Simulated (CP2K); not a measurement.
# Inner-shell spectrum of 2-fluoropyridine, part 2 of 3

Wanted: line positions and strengths at the C K edge of 2-fluoropyridine.

CP2K 2026.2; core excitations of 2-fluoropyridine by linear-response TDDFT with core-valence separation.

So far. Step 2 (Geometry): The optimisation converged. Bond lengths (Å): F1–C2 1.364, C2–C3 1.397, C2–N7 1.318, C3–C4 1.393, C4–C5 1.400, C5–C6 1.394, C6–N7 1.351, C–H 1.088 to 1.092.

### 4. GW2X correction, C K edge

Level of this step: core excitations by linear-response TDDFT with core-valence separation, all-electron GAPW, PBEh(45%), GW2X correction of the core level (CP2K).

Changed: GW2X switched on. The orbitals of the earlier run with this functional and basis are copied in, so most of the SCF is skipped.

File run.inp:

```
&GLOBAL
  PROJECT mol
  RUN_TYPE ENERGY
  PRINT_LEVEL LOW
  PREFERRED_DIAG_LIBRARY SCALAPACK
&END GLOBAL
&FORCE_EVAL
  &DFT
    BASIS_SET_FILE_NAME EMSL_BASIS_SETS
    POTENTIAL_FILE_NAME POTENTIAL
    AUTO_BASIS RI_XAS MEDIUM
    CHARGE 0
    &MGRID
      CUTOFF 300
      REL_CUTOFF 50
      NGRIDS 5
    &END MGRID
    &QS
      METHOD GAPW
    &END QS
    &POISSON
      PERIODIC NONE
      PSOLVER WAVELET
    &END POISSON
    &SCF
      SCF_GUESS RESTART
      EPS_SCF 1.0E-07
      MAX_SCF 60
    &END SCF
    &XC
      &XC_FUNCTIONAL
        &HYB_GGA_XC_PBEH
          _BETA 0.45
        &END HYB_GGA_XC_PBEH
      &END XC_FUNCTIONAL
      &HF
        FRACTION 0.45
        &MEMORY
          MAX_MEMORY 6000
        &END MEMORY
      &END HF
    &END XC
    &XAS_TDP
      &DONOR_STATES
        DEFINE_EXCITED BY_INDEX
        ATOM_LIST 2 3 4 5 6
        STATE_TYPES 1s 1s 1s 1s 1s
        N_SEARCH 7
        LOCALIZE
      &END DONOR_STATES
      TAMM_DANCOFF T
      N_EXCITED 30
      GRID C 150 200
      &KERNEL
        RI_REGION 3
        &XC_FUNCTIONAL
          &HYB_GGA_XC_PBEH
            _BETA 0.45
          &END HYB_GGA_XC_PBEH
        &END XC_FUNCTIONAL
        &EXACT_EXCHANGE
          FRACTION 0.45
        &END EXACT_EXCHANGE
      &END KERNEL
      &GW2X
      &END GW2X
    &END XAS_TDP
    &LOCALIZE
    &END LOCALIZE
  &END DFT
  &SUBSYS
    &CELL
      ABC 13 13 13
      PERIODIC NONE
    &END CELL
    &TOPOLOGY
      &CENTER_COORDINATES
      &END CENTER_COORDINATES
    &END TOPOLOGY
    &COORD
      F     2.617517   -0.902338   -0.071638
      C     1.301478   -0.546226   -0.041227
      C     0.997923    0.815540    0.024724
      C    -0.353735    1.149844    0.057892
      C    -1.310117    0.128113    0.024271
      C    -0.868725   -1.192526   -0.044762
      N     0.436515   -1.539598   -0.078674
      H     1.790726    1.560462    0.047050
      H    -0.656317    2.195574    0.108723
      H    -2.375280    0.351251    0.049996
      H    -1.579985   -2.020097   -0.076354
    &END COORD
    &KIND F
      BASIS_SET aug-cc-pVDZ
      POTENTIAL ALL
    &END KIND
    &KIND C
      BASIS_SET aug-cc-pVDZ
      POTENTIAL ALL
    &END KIND
    &KIND N
      BASIS_SET aug-cc-pVDZ
      POTENTIAL ALL
    &END KIND
    &KIND H
      BASIS_SET aug-cc-pVDZ
      POTENTIAL ALL
    &END KIND
  &END SUBSYS
&END FORCE_EVAL
```

Command:

```bash
$ OMP_NUM_THREADS=2 cp2k.psmp -i run.inp -o run.out
```

Numbers of over 12 decimals in the logs are rounded to 6 here.

Output:

```text
 [... SCF ...]
 Total energy:                                              -347.206674
 [...]
  # Start of calculations for donor state of type 1s for atom   4 of kind C
    The following localized MO(s) have been associated with the donor state(s)
    based on the overlap with the components of a minimal STO basis:
                                             Spin   MO index     overlap(sum)
                                                1          5          0.97987
    The next best overlap for spin 1 is 0.00000 for MO with index    1
    Mulliken population analysis retricted to the associated MO(s) yields:
                                                  Spin  MO index     charge
                                                     1         5      0.978
    - GW2X correction for donor MO with spin  1 and MO index    5:
                             iteration                convergence (eV)
                                     1                       11.124802
                                     2                        2.060729
                                     3                        0.027667
                                     4                        0.000004
      Final GW2X shift for this donor MO (eV):   5.892017
    Calculations done:
    First singlet XAS excitation energy (eV):                287.109444
    Ionization potentials for XPS (GW2X):                    293.014821
  # Start of calculations for donor state of type 1s for atom   5 of kind C
    The following localized MO(s) have been associated with the donor state(s)
    based on the overlap with the components of a minimal STO basis:
                                             Spin   MO index     overlap(sum)
                                                1          7          0.98023
    The next best overlap for spin 1 is 0.00000 for MO with index    1
    Mulliken population analysis retricted to the associated MO(s) yields:
                                                  Spin  MO index     charge
                                                     1         7      0.979
    - GW2X correction for donor MO with spin  1 and MO index    7:
                             iteration                convergence (eV)
[...]
Final GW2X shift for this donor MO (eV):   5.825034
    Calculations done:
    First singlet XAS excitation energy (eV):                287.452293
    Ionization potentials for XPS (GW2X):                    292.444751
  # Computing the RI 3-center Exchange integrals for batch    2(/   3) of 1 atoms of kind: C
  # Start of calculations for donor state of type 1s for atom   6 of kind C
    The following localized MO(s) have been associated with the donor state(s)
    based on the overlap with the components of a minimal STO basis:
                                             Spin   MO index     overlap(sum)
[...]
The next best overlap for spin 1 is 0.00000 for MO with index    1
    Mulliken population analysis retricted to the associated MO(s) yields:
                                                  Spin  MO index     charge
[...]
- GW2X correction for donor MO with spin  1 and MO index    4:
                             iteration                convergence (eV)
[...]
Final GW2X shift for this donor MO (eV):   5.790829
    Calculations done:
    First singlet XAS excitation energy (eV):                287.513626
    Ionization potentials for XPS (GW2X):                    293.338888
  # Computing the RI 3-center Exchange integrals for batch    3(/   3) of 2 atoms of kind: C
  # Start of calculations for donor state of type 1s for atom   2 of kind C
    The following localized MO(s) have been associated with the donor state(s)
    based on the overlap with the components of a minimal STO basis:
                                             Spin   MO index     overlap(sum)
[...]
The next best overlap for spin 1 is 0.00000 for MO with index    1
    Mulliken population analysis retricted to the associated MO(s) yields:
                                                  Spin  MO index     charge
[...]
- GW2X correction for donor MO with spin  1 and MO index    3:
                             iteration                convergence (eV)
[...]
Final GW2X shift for this donor MO (eV):   5.857983
    Calculations done:
    First singlet XAS excitation energy (eV):                289.756188
    Ionization potentials for XPS (GW2X):                    295.384099
  # Start of calculations for donor state of type 1s for atom   3 of kind C
    The following localized MO(s) have been associated with the donor state(s)
    based on the overlap with the components of a minimal STO basis:
                                             Spin   MO index     overlap(sum)
                                                1          6          0.98234
    The next best overlap for spin 1 is 0.00000 for MO with index    1
    Mulliken population analysis retricted to the associated MO(s) yields:
                                                  Spin  MO index     charge
                                                     1         6      0.981
    - GW2X correction for donor MO with spin  1 and MO index    6:
                             iteration                convergence (eV)
[...]
3                        0.029357
                                     4                        0.000005
      Final GW2X shift for this donor MO (eV):   5.786912
    Calculations done:
    First singlet XAS excitation energy (eV):                287.304926
    Ionization potentials for XPS (GW2X):                    292.574989
  !===========================================================================!
  !     End of TDDFPT driven X-rays absorption spectroscopy calculations      !
  !===========================================================================!
 ENERGY| Total FORCE_EVAL ( QS ) energy [hartree]           -345.578270
```

Elapsed: 46 s, on 2 threads of Arm Neoverse V1, shared host; peak memory 2.2 GiB.

The closing ENERGY line (-345.578 Ha) differs from the SCF total energy (-347.207 Ha); it is printed after the GW2X step and isn't used here.

Against PBEh(45%) in aug-cc-pVDZ, the leading lines move by +5.86 eV (C2, to 289.76), +5.79 eV (C3, to 287.31), +5.89 eV (C4, to 287.11), +5.82 eV (C5, to 287.45) and +5.79 eV (C6, to 287.51).

```csv
atom,GW2X shift (eV),core ionisation energy (eV),leading line (eV),term value (eV)
C2,5.86,295.38,289.76,5.62
C3,5.79,292.57,287.31,5.26
C4,5.89,293.01,287.11,5.90
C5,5.83,292.44,287.45,4.99
C6,5.79,293.34,287.51,5.83
```

### 5. Another functional, C K edge

Changed: functional from PBEh(45%) to PBE0.

File run.inp:

```
&GLOBAL
  PROJECT mol
  RUN_TYPE ENERGY
  PRINT_LEVEL LOW
  PREFERRED_DIAG_LIBRARY SCALAPACK
&END GLOBAL
&FORCE_EVAL
  &DFT
    BASIS_SET_FILE_NAME EMSL_BASIS_SETS
    POTENTIAL_FILE_NAME POTENTIAL
    AUTO_BASIS RI_XAS MEDIUM
    CHARGE 0
    &MGRID
      CUTOFF 300
      REL_CUTOFF 50
      NGRIDS 5
    &END MGRID
    &QS
      METHOD GAPW
    &END QS
    &POISSON
      PERIODIC NONE
      PSOLVER WAVELET
    &END POISSON
    &SCF
      SCF_GUESS ATOMIC
      EPS_SCF 1.0E-07
      MAX_SCF 60
    &END SCF
    &XC
      &XC_FUNCTIONAL
        &HYB_GGA_XC_PBEH
        &END HYB_GGA_XC_PBEH
      &END XC_FUNCTIONAL
      &HF
        FRACTION 0.25
        &MEMORY
          MAX_MEMORY 6000
        &END MEMORY
      &END HF
    &END XC
    &XAS_TDP
      &DONOR_STATES
        DEFINE_EXCITED BY_INDEX
        ATOM_LIST 2 3 4 5 6
        STATE_TYPES 1s 1s 1s 1s 1s
        N_SEARCH 7
        LOCALIZE
      &END DONOR_STATES
      TAMM_DANCOFF T
      N_EXCITED 30
      GRID C 150 200
      &KERNEL
        RI_REGION 3
        &XC_FUNCTIONAL
          &HYB_GGA_XC_PBEH
          &END HYB_GGA_XC_PBEH
        &END XC_FUNCTIONAL
        &EXACT_EXCHANGE
          FRACTION 0.25
        &END EXACT_EXCHANGE
      &END KERNEL
    &END XAS_TDP
    &LOCALIZE
    &END LOCALIZE
  &END DFT
  &SUBSYS
    &CELL
      ABC 13 13 13
      PERIODIC NONE
    &END CELL
    &TOPOLOGY
      &CENTER_COORDINATES
      &END CENTER_COORDINATES
    &END TOPOLOGY
    &COORD
      F     2.617517   -0.902338   -0.071638
      C     1.301478   -0.546226   -0.041227
      C     0.997923    0.815540    0.024724
      C    -0.353735    1.149844    0.057892
      C    -1.310117    0.128113    0.024271
      C    -0.868725   -1.192526   -0.044762
      N     0.436515   -1.539598   -0.078674
      H     1.790726    1.560462    0.047050
      H    -0.656317    2.195574    0.108723
      H    -2.375280    0.351251    0.049996
      H    -1.579985   -2.020097   -0.076354
    &END COORD
    &KIND F
      BASIS_SET aug-cc-pVDZ
      POTENTIAL ALL
    &END KIND
    &KIND C
      BASIS_SET aug-cc-pVDZ
      POTENTIAL ALL
    &END KIND
    &KIND N
      BASIS_SET aug-cc-pVDZ
      POTENTIAL ALL
    &END KIND
    &KIND H
      BASIS_SET aug-cc-pVDZ
      POTENTIAL ALL
    &END KIND
  &END SUBSYS
&END FORCE_EVAL
```

Output:

```text
 [... SCF ...]
 Total energy:                                              -347.189416
 [...]
  # Start of calculations for donor state of type 1s for atom   4 of kind C
    The following localized MO(s) have been associated with the donor state(s)
    based on the overlap with the components of a minimal STO basis:
                                             Spin   MO index     overlap(sum)
                                                1          5          0.97572
[...]
Mulliken population analysis retricted to the associated MO(s) yields:
                                                  Spin  MO index     charge
                                                     1         6      0.977
    Calculations done:
    First singlet XAS excitation energy (eV):                275.758213
  !===========================================================================!
  !     End of TDDFPT driven X-rays absorption spectroscopy calculations      !
  !===========================================================================!
 ENERGY| Total FORCE_EVAL ( QS ) energy [hartree]           -347.189416
```

The job ended after 89 s (2 threads; peak memory 2.1 GiB).

Against PBEh(45%) in aug-cc-pVDZ, the leading lines move by -5.44 eV (C2, to 278.46), -5.76 eV (C3, to 275.76), -5.51 eV (C4, to 275.71), -5.66 eV (C5, to 275.97) and -5.49 eV (C6, to 276.23); the strength of C2's goes from 0.0645 to 0.0445. The next line of C2 over the strength cut lies 0.55 eV higher, against 3.58.

### 6. Another basis, C K edge

Changed: basis from aug-cc-pVDZ to pc-2.

File run.inp:

```
&GLOBAL
  PROJECT mol
  RUN_TYPE ENERGY
  PRINT_LEVEL LOW
  PREFERRED_DIAG_LIBRARY SCALAPACK
&END GLOBAL
&FORCE_EVAL
  &DFT
    BASIS_SET_FILE_NAME EMSL_BASIS_SETS
    POTENTIAL_FILE_NAME POTENTIAL
    AUTO_BASIS RI_XAS MEDIUM
    CHARGE 0
    &MGRID
      CUTOFF 300
      REL_CUTOFF 50
      NGRIDS 5
    &END MGRID
    &QS
      METHOD GAPW
    &END QS
    &POISSON
      PERIODIC NONE
      PSOLVER WAVELET
    &END POISSON
    &SCF
      SCF_GUESS ATOMIC
      EPS_SCF 1.0E-07
      MAX_SCF 60
    &END SCF
    &XC
      &XC_FUNCTIONAL
        &HYB_GGA_XC_PBEH
          _BETA 0.45
        &END HYB_GGA_XC_PBEH
      &END XC_FUNCTIONAL
      &HF
        FRACTION 0.45
        &MEMORY
          MAX_MEMORY 6000
        &END MEMORY
      &END HF
    &END XC
    &XAS_TDP
      &DONOR_STATES
        DEFINE_EXCITED BY_INDEX
        ATOM_LIST 2 3 4 5 6
        STATE_TYPES 1s 1s 1s 1s 1s
        N_SEARCH 7
        LOCALIZE
      &END DONOR_STATES
      TAMM_DANCOFF T
      N_EXCITED 30
      GRID C 150 200
      &KERNEL
        RI_REGION 3
        &XC_FUNCTIONAL
          &HYB_GGA_XC_PBEH
            _BETA 0.45
          &END HYB_GGA_XC_PBEH
        &END XC_FUNCTIONAL
        &EXACT_EXCHANGE
          FRACTION 0.45
        &END EXACT_EXCHANGE
      &END KERNEL
    &END XAS_TDP
    &LOCALIZE
    &END LOCALIZE
  &END DFT
  &SUBSYS
    &CELL
      ABC 13 13 13
      PERIODIC NONE
    &END CELL
    &TOPOLOGY
      &CENTER_COORDINATES
      &END CENTER_COORDINATES
    &END TOPOLOGY
    &COORD
      F     2.617517   -0.902338   -0.071638
      C     1.301478   -0.546226   -0.041227
      C     0.997923    0.815540    0.024724
      C    -0.353735    1.149844    0.057892
      C    -1.310117    0.128113    0.024271
      C    -0.868725   -1.192526   -0.044762
      N     0.436515   -1.539598   -0.078674
      H     1.790726    1.560462    0.047050
      H    -0.656317    2.195574    0.108723
      H    -2.375280    0.351251    0.049996
      H    -1.579985   -2.020097   -0.076354
    &END COORD
    &KIND F
      BASIS_SET pc-2
      POTENTIAL ALL
    &END KIND
    &KIND C
      BASIS_SET pc-2
      POTENTIAL ALL
    &END KIND
    &KIND N
      BASIS_SET pc-2
      POTENTIAL ALL
    &END KIND
    &KIND H
      BASIS_SET pc-2
      POTENTIAL ALL
    &END KIND
  &END SUBSYS
&END FORCE_EVAL
```

Output:

```text
 [... SCF ...]
 Total energy:                                              -347.292207
 [...]
  # Start of calculations for donor state of type 1s for atom   4 of kind C
    The following localized MO(s) have been associated with the donor state(s)
    based on the overlap with the components of a minimal STO basis:
                                             Spin   MO index     overlap(sum)
                                                1          5          0.99872
[...]
Mulliken population analysis retricted to the associated MO(s) yields:
                                                  Spin  MO index     charge
                                                     1         6      0.999
    Calculations done:
    First singlet XAS excitation energy (eV):                281.210869
  !===========================================================================!
  !     End of TDDFPT driven X-rays absorption spectroscopy calculations      !
  !===========================================================================!
 ENERGY| Total FORCE_EVAL ( QS ) energy [hartree]           -347.292207
```

The job ended after 2.2 min (2 threads; peak memory 3.4 GiB).

Against PBEh(45%) in aug-cc-pVDZ, the leading lines move by -0.29 eV (C2, to 283.61), -0.31 eV (C3, to 281.21), -0.31 eV (C4, to 280.91), -0.30 eV (C5, to 281.33) and -0.29 eV (C6, to 281.43); the strength of C2's goes from 0.0645 to 0.0684. The next line of C2 over the strength cut lies 3.76 eV higher, against 3.58.

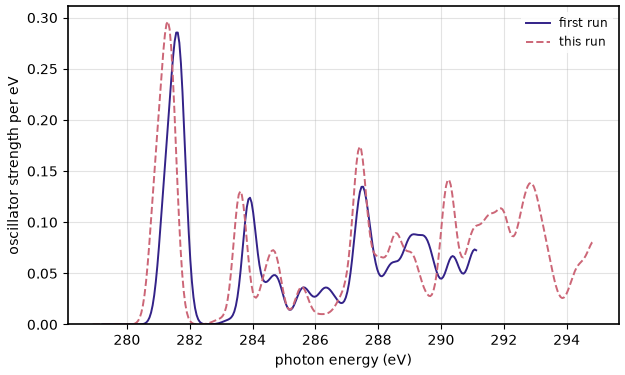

This run beside the first.

### 7. Full TDDFT, C K edge

Changed: the Tamm–Dancoff approximation dropped. The orbitals of the earlier run with this functional and basis are copied in, so most of the SCF is skipped.

File run.inp:

```
&GLOBAL
  PROJECT mol
  RUN_TYPE ENERGY
  PRINT_LEVEL LOW
  PREFERRED_DIAG_LIBRARY SCALAPACK
&END GLOBAL
&FORCE_EVAL
  &DFT
    BASIS_SET_FILE_NAME EMSL_BASIS_SETS
    POTENTIAL_FILE_NAME POTENTIAL
    AUTO_BASIS RI_XAS MEDIUM
    CHARGE 0
    &MGRID
      CUTOFF 300
      REL_CUTOFF 50
      NGRIDS 5
    &END MGRID
    &QS
      METHOD GAPW
    &END QS
    &POISSON
      PERIODIC NONE
      PSOLVER WAVELET
    &END POISSON
    &SCF
      SCF_GUESS RESTART
      EPS_SCF 1.0E-07
      MAX_SCF 60
    &END SCF
    &XC
      &XC_FUNCTIONAL
        &HYB_GGA_XC_PBEH
          _BETA 0.45
        &END HYB_GGA_XC_PBEH
      &END XC_FUNCTIONAL
      &HF
        FRACTION 0.45
        &MEMORY
          MAX_MEMORY 6000
        &END MEMORY
      &END HF
    &END XC
    &XAS_TDP
      &DONOR_STATES
        DEFINE_EXCITED BY_INDEX
        ATOM_LIST 2 3 4 5 6
        STATE_TYPES 1s 1s 1s 1s 1s
        N_SEARCH 7
        LOCALIZE
      &END DONOR_STATES
      TAMM_DANCOFF F
      N_EXCITED 30
      GRID C 150 200
      &KERNEL
        RI_REGION 3
        &XC_FUNCTIONAL
          &HYB_GGA_XC_PBEH
            _BETA 0.45
          &END HYB_GGA_XC_PBEH
        &END XC_FUNCTIONAL
        &EXACT_EXCHANGE
          FRACTION 0.45
        &END EXACT_EXCHANGE
      &END KERNEL
    &END XAS_TDP
    &LOCALIZE
    &END LOCALIZE
  &END DFT
  &SUBSYS
    &CELL
      ABC 13 13 13
      PERIODIC NONE
    &END CELL
    &TOPOLOGY
      &CENTER_COORDINATES
      &END CENTER_COORDINATES
    &END TOPOLOGY
    &COORD
      F     2.617517   -0.902338   -0.071638
      C     1.301478   -0.546226   -0.041227
      C     0.997923    0.815540    0.024724
      C    -0.353735    1.149844    0.057892
      C    -1.310117    0.128113    0.024271
      C    -0.868725   -1.192526   -0.044762
      N     0.436515   -1.539598   -0.078674
      H     1.790726    1.560462    0.047050
      H    -0.656317    2.195574    0.108723
      H    -2.375280    0.351251    0.049996
      H    -1.579985   -2.020097   -0.076354
    &END COORD
    &KIND F
      BASIS_SET aug-cc-pVDZ
      POTENTIAL ALL
    &END KIND
    &KIND C
      BASIS_SET aug-cc-pVDZ
      POTENTIAL ALL
    &END KIND
    &KIND N
      BASIS_SET aug-cc-pVDZ
      POTENTIAL ALL
    &END KIND
    &KIND H
      BASIS_SET aug-cc-pVDZ
      POTENTIAL ALL
    &END KIND
  &END SUBSYS
&END FORCE_EVAL
```

Output:

```text
 [... SCF ...]
 Total energy:                                              -347.206674
 [...]
  # Start of calculations for donor state of type 1s for atom   4 of kind C
    The following localized MO(s) have been associated with the donor state(s)
    based on the overlap with the components of a minimal STO basis:
                                             Spin   MO index     overlap(sum)
                                                1          5          0.97987
[...]
Mulliken population analysis retricted to the associated MO(s) yields:
                                                  Spin  MO index     charge
                                                     1         6      0.981
    Calculations done:
    First singlet XAS excitation energy (eV):                281.517317
  !===========================================================================!
  !     End of TDDFPT driven X-rays absorption spectroscopy calculations      !
  !===========================================================================!
 ENERGY| Total FORCE_EVAL ( QS ) energy [hartree]           -347.206674
```

The job ended after 42 s (2 threads; peak memory 2.1 GiB).

Against PBEh(45%) in aug-cc-pVDZ, the leading lines stay where they were.

[end of part 2 of 3]

[Banner, clock and machine lines of the logs are left out without a mark of their own.]

[Logs are printed without paths, hosts, clocks, repeated set-up lines and the standing remarks that a program may print on its own settings, such as how far it seeks lower states.]

[Hosts, paths, dates, database ids (printed as entryN), source tags and the programs' standing remarks are cut or masked in the printed files.]
